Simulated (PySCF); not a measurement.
**PBE0/ANO-RCC-VDZ (sfX2C) run of VH2O3F (SMILES [O]=[V]([OH])([OH])[F])**

Aim: the vertical ionisation energy of VH2O3F at PBE0/ANO-RCC-VDZ (sfX2C), from 2 runs. 

The calculation is run with PySCF 2.14.0.

## Step 1: The system as given

The species is VH2O3F (7 atoms), meant as a singlet with charge 0. SMILES: `[O]=[V]([OH])([OH])[F]`. The coordinates come from a PBE0-D4/def2-TZVP relaxation. This is one conformer, not always the lowest.

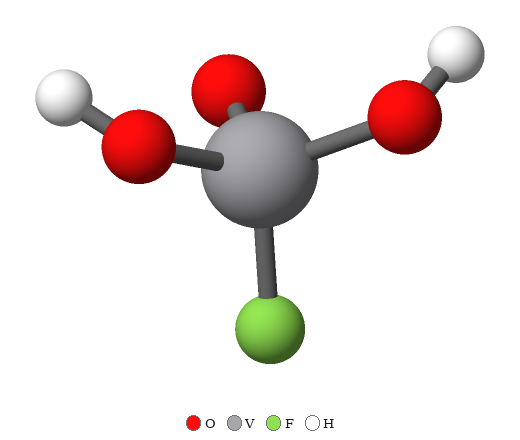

The structure, seen from a chosen angle (oxygen red, vanadium grey, fluorine green, hydrogen white).

## Step 2: A single-point energy at PBE0/ANO-RCC-VDZ (sfX2C)

calc.py reads:

```python
from pyscf import gto, dft

mol = gto.M(
    atom='''
O     -1.152200    -1.061200     0.338400
V      0.102000    -0.284200    -0.142800
O      0.963800     0.332400     1.253100
O     -0.406300     1.051400    -1.157200
F      1.126300    -1.352800    -1.043700
H      0.693000     0.127400     2.152600
H     -1.326600     1.187100    -1.400400
''',
    spin=0,
    basis='ano-rcc-vdz',
    max_memory=1860,
    verbose=3,
)

calc0 = dft.RKS(mol, xc='pbe0')
calc0 = calc0.sfx2c1e()
calc0.conv_tol = 1e-10
calc0.grids.level = 4
calc0.kernel()
if not calc0.converged:
    calc0 = calc0.newton().run(calc0.mo_coeff, calc0.mo_occ)

etot = calc0.e_tot
print(f'total energy: {etot:.8f} hartree')
```

The run is started by

```sh
$ OMP_NUM_THREADS=1 python calc.py
```

The program printed:

```text
converged SCF energy = -1275.94085997131
total energy: -1275.94085997 hartree
```

It took 23 s on 1 thread of Arm Neoverse V1, shared host; peak memory 0.36 GiB.

## Step 3: The doublet cation

input.py reads:

```python
from pyscf import gto, dft

mol = gto.Mole()
mol.atom = '''
O     -1.152200    -1.061200     0.338400
V      0.102000    -0.284200    -0.142800
O      0.963800     0.332400     1.253100
O     -0.406300     1.051400    -1.157200
F      1.126300    -1.352800    -1.043700
H      0.693000     0.127400     2.152600
H     -1.326600     1.187100    -1.400400
'''
mol.verbose = 3
mol.spin = 1
mol.charge = 1
mol.max_memory = 1860
mol.basis = 'ano-rcc-vdz'
mol.build()

ks = dft.UKS(mol, xc='pbe0')
ks = ks.sfx2c1e()
ks.grids.level = 4
ks.conv_tol = 1e-10
ks.kernel()
if not ks.converged:
    ks = ks.newton().run(ks.mo_coeff, ks.mo_occ)

e_final = ks.e_tot
print(f'total energy: {e_final:.8f} hartree')
```

The run is started by

```sh
$ OMP_NUM_THREADS=1 python input.py
```

The program printed:

```text
WARN: HOMO -0.520695242716422 >= LUMO -0.520023120714516

converged SCF energy = -1275.48080180206  <S^2> = 0.81500746  2S+1 = 2.063984
total energy: -1275.48080180 hartree
```

Wall time 47 s (1 thread of Arm Neoverse V1, shared host); peak memory 0.38 GiB.

## Step 4: What came out

At PBE0/ANO-RCC-VDZ (sfX2C):

```
                                          quantity           value
                      singlet VH2O3F: total energy  -1275.94086 Eh
                     singlet VH2O3F: dipole moment          2.92 D
                       singlet VH2O3F: HOMO energy       -10.38 eV
                       singlet VH2O3F: LUMO energy        -3.57 eV
                     singlet VH2O3F: HOMO–LUMO gap         6.81 eV
                      doublet cation: total energy  -1275.48080 Eh
doublet cation: HOMO energy (highest over α and β)       -17.16 eV
 doublet cation: LUMO energy (lowest over α and β)       -14.67 eV
                              doublet cation: ⟨S²⟩           0.815
vertical ionisation energy (to the doublet cation)       12.519 eV
```

The vertical ionisation energy comes to 12.52 eV (289 kcal/mol). −ε(HOMO) before ionisation, 10.38 eV, is 2.14 eV below this ionisation energy. Mulliken charges (singlet VH2O3F) run from -0.59 on O3 to +1.26 on V2; they depend strongly on the basis.
